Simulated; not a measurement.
```yaml
crystal:
  lattice:
    - [4.54237, 0.00000, 0.00000]
    - [0.00000, 4.54237, 0.00000]
    - [0.00000, 0.00000, 7.22730]
  atoms:
    - { symbol: Sb, position: [0.00000, 0.00000, 0.00000] }
    - { symbol: As, position: [0.50000, 0.50000, 0.50000] }
    - { symbol: Se, position: [0.50000, 0.00000, 0.73566] }
    - { symbol: Se, position: [0.00000, 0.50000, 0.26434] }
    - { symbol: Se, position: [0.50000, 0.00000, 0.26434] }
    - { symbol: Se, position: [0.00000, 0.50000, 0.73566] }
```

Space group P4/mmm; a cell that goes back to a database of computed crystals (as listed there, or changed since), not necessarily the ambient phase; started from the NaHoF4-123 prototype, which need not be the ambient phase.

The calculation used an electronic-structure code, DFT, r2SCAN+rVV10, plane waves, PAW.

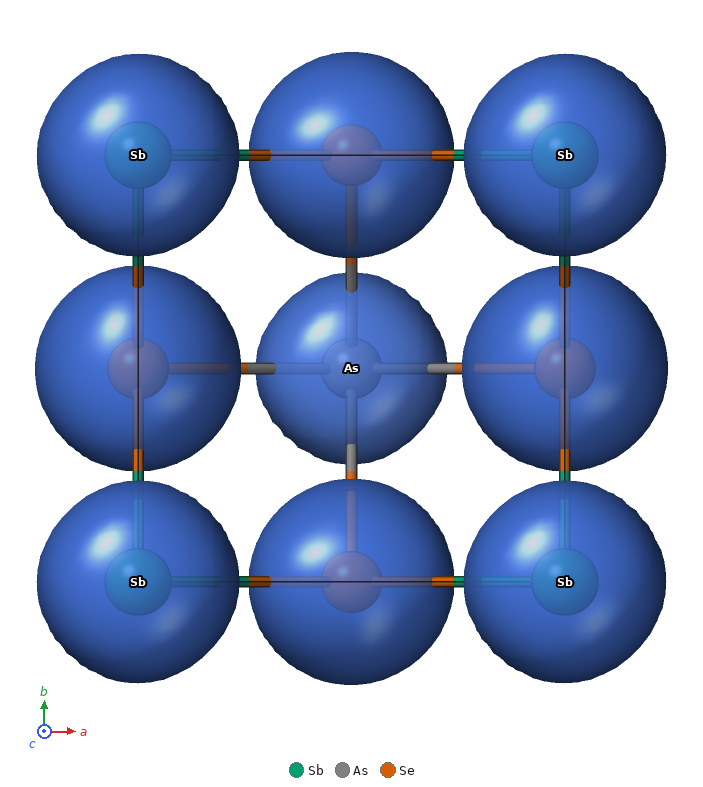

SbAsSe₄. Isosurface of the valence electron density at 0.4 e/Å³ (blue), seen along the c axis. Sticks mark near contacts.

The density is the valence pseudo-density of a PAW calculation; it isn't the true density close to the nuclei.

> How is the density connected at this value?

At this value the density breaks into separate islands; it holds about 80 % of the electrons treated as valence (semicore included). It bridges none of the near contacts. It is pinched off along the sampled As–Se (2.84 Å) and Sb–Se (2.97 Å) contacts. On the grid the lowest density along these lines, outside the cores, is 0.28 e/Å³ (As–Se, 2.84 Å) and 0.26 e/Å³ (Sb–Se, 2.97 Å).

The r2SCAN+rVV10 single point behind this (6 atoms in its input) took 62 s on 2 threads of Intel Xeon at 2.5 GHz (Skylake/Cascade Lake), with a peak memory of 1 GiB. The command was `dft run input.yaml --threads 2 --pin off --max-ram 2211MiB --backend cpu --events-out ev --progress --plain --runs-dir out`. The host was shared, so the time is rough. The program was a development build.
